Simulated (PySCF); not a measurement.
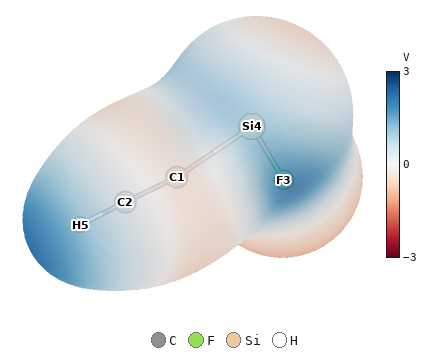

The picture shows: C$_{2}$HFSi (SMILES C#C[Si]F). The electrostatic potential painted on the density surface at 0.002 e/bohr³, seen at a tilt; red is negative and blue positive.

Geometry: PBE0-D3(BJ)/def2-SVP.

These are results of Gaussian-basis quantum chemistry of an isolated molecule with PySCF, energy and nuclear gradient, functional PBE0 in PySCF, not measurements.

```xyz
5

C     0.4510    0.5921    0.9974
C     1.5617    0.2180    1.3452
F    -1.5845    0.6694   -0.7201
Si   -1.2481    1.3172    0.7451
H     2.5412   -0.1170    1.6423
```

### Which sites attract a positive test charge, and which a negative one?

A positive charge is drawn to the negative regions and a negative charge to the positive ones. The most negative region (about −1.0 V) lies over F3, the most positive (about +2.1 V) over Si4 and H5.

The PySCF run behind this (5 atoms in its input) took 12 s (wall time) on 2 threads of Arm Neoverse V1. The host was shared, so the time is rough.
